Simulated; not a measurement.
# States layer by layer in Si/Nb(100)

The density of states of Si/Nb(100), projected onto the atoms of each layer (RPBE, 5 × 5 k-points in the plane). Symbols along the top name the layers, the dashed line is the Fermi level. The brightest or darkest 1 % of values share one colour.

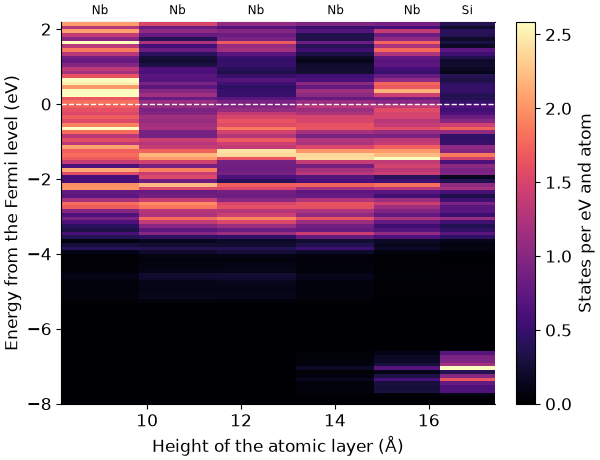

Within 1 eV of the Fermi level the Nb layer at 9.0 Å has the most states, 2.00 per eV and atom, and the Si layer at 16.8 Å the fewest, 0.62. There is one Si atom to 21.8 Å² of surface. Si sits on the upper face alone, in hollows; whether it would rather sit elsewhere isn't told here. The lower face is bare. Only some of the empty bands were computed, so the map stops below the last of them and may lack states near its top.

Measured cost: 3.9 min on 4 threads of Arm Neoverse V1, shared host (relaxation of atoms and DOS, RPBE, Nb10Si, 22 atoms, k-mesh 5×5×1, cutoff 420 eV).
